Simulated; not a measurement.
# BH$_{3}$O···SiH$_{4}$: what the fields show

Input file:

```
crystal:
  periodic: [false, false, false]
  atoms:
    - { symbol: B, position_ang: [-0.008047, -0.35363, 0.101349] }
    - { symbol: O, position_ang: [-0.107905, -0.94172, 1.341483] }
    - { symbol: H, position_ang: [-1.00579, -0.930565, 1.696809] }
    - { symbol: H, position_ang: [1.085034, -0.357345, -0.405717] }
    - { symbol: H, position_ang: [-0.979296, 0.098925, -0.464021] }
    - { symbol: Si, position_ang: [0.127369, 2.644372, 1.083125] }
    - { symbol: H, position_ang: [0.850836, 3.52379, 2.046183] }
    - { symbol: H, position_ang: [0.821621, 2.676114, -0.234793] }
    - { symbol: H, position_ang: [-1.272131, 3.132201, 0.917646] }
    - { symbol: H, position_ang: [0.100609, 1.262558, 1.590634] }
basis:
  gaussian: { orbitals: def2-SVP }
hamiltonian:
  xc: b3lyp
relax:
  f_tol: 0.03
  max_steps: 50
output:
  orbitals: {}
```

Run with:

```sh
dft run input.yaml --threads 2 --pin off --max-ram 3072MiB --backend cpu --events-out ev --progress --plain --runs-dir out
```

The fields are those of the run's last geometry, not of the input's.

Computed with RKS B3LYP/def2-SVP.

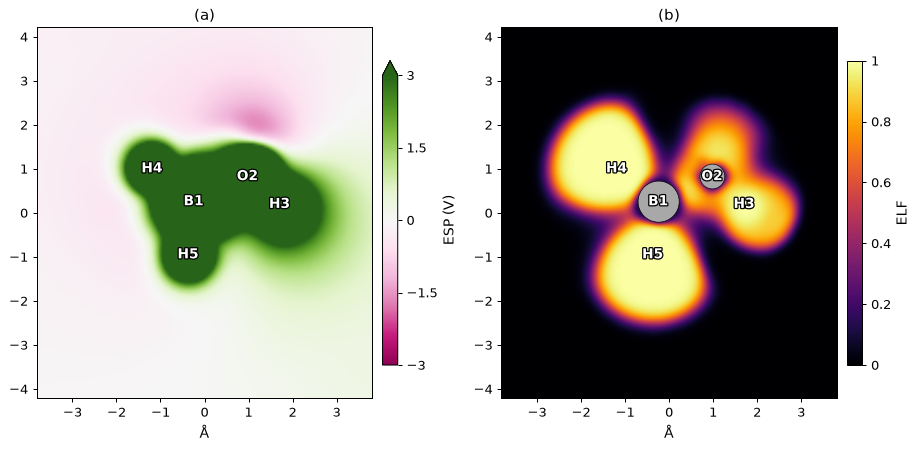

Figure 1. (a) molecular electrostatic potential; (b) electron localisation function on the plane of atoms O2, B1 and H4. Grey discs cover the atomic cores in the ELF map.

**What do the fields say about this system?**

The section cuts through B, O and H sites. B–O (1.35 Å): the ELF peaks at about 0.90 between the atoms; a short, strongly polar bond. O–H (0.97 Å): the ELF climbs to about 1 towards the hydrogen, as it does in any bond to H; an ordinary covalent bond to hydrogen. B–H (1.21 Å): the ELF climbs to about 1 towards the hydrogen (an ordinary covalent bond to hydrogen). The ELF also peaks beside O2, away from the bonds: lone-pair regions. Outside the dense part of the complex the potential is most negative (−1.6 V) near O2.

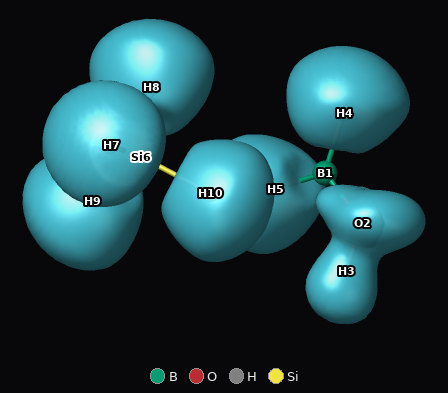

Figure 2. Isosurface of the ELF at 0.75 (cyan), seen at a tilt. Only the valence region is drawn (cores and ρ < 0.01 e/Å³ removed).

**Where are the electrons localised?**

At this value the surface marks out six regions around hydrogen nuclei and one joined region spread over several atoms (H, O), in which their bonds and any lone pairs are merged. Along the contacts the grid gives the following. Si6···B1 (4.18 Å): the ELF dips to about 0 between them; a weak contact between the two molecules.

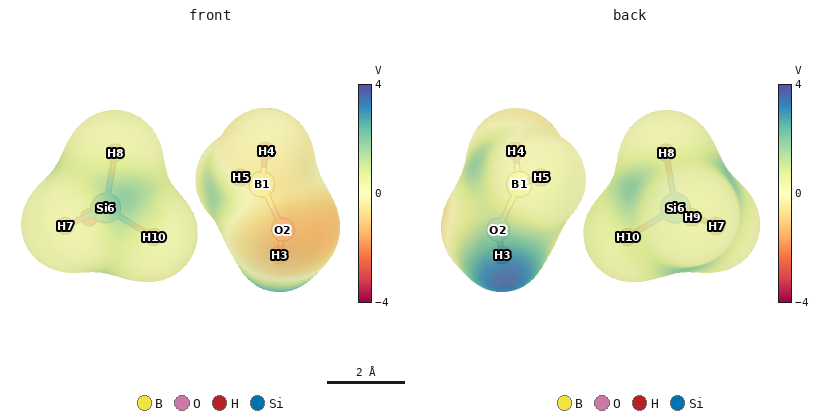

Figure 3. The molecular electrostatic potential painted on the density surface at 0.004 e/bohr³, seen from the front and from behind; red is negative and blue positive.

**Where is the surface potential most negative and most positive?**

The most negative region (about −1.4 V) lies over O2, the most positive (about +3.5 V) over H3. O2 is a likely acceptor of a hydrogen bond.

The B3LYP/def2-SVP relaxation behind this (10 atoms in its input) took 13 s of wall time on 2 threads of Arm Neoverse V2, with a peak memory of 0.14 GiB. The host was shared with other jobs. The program was a development build.
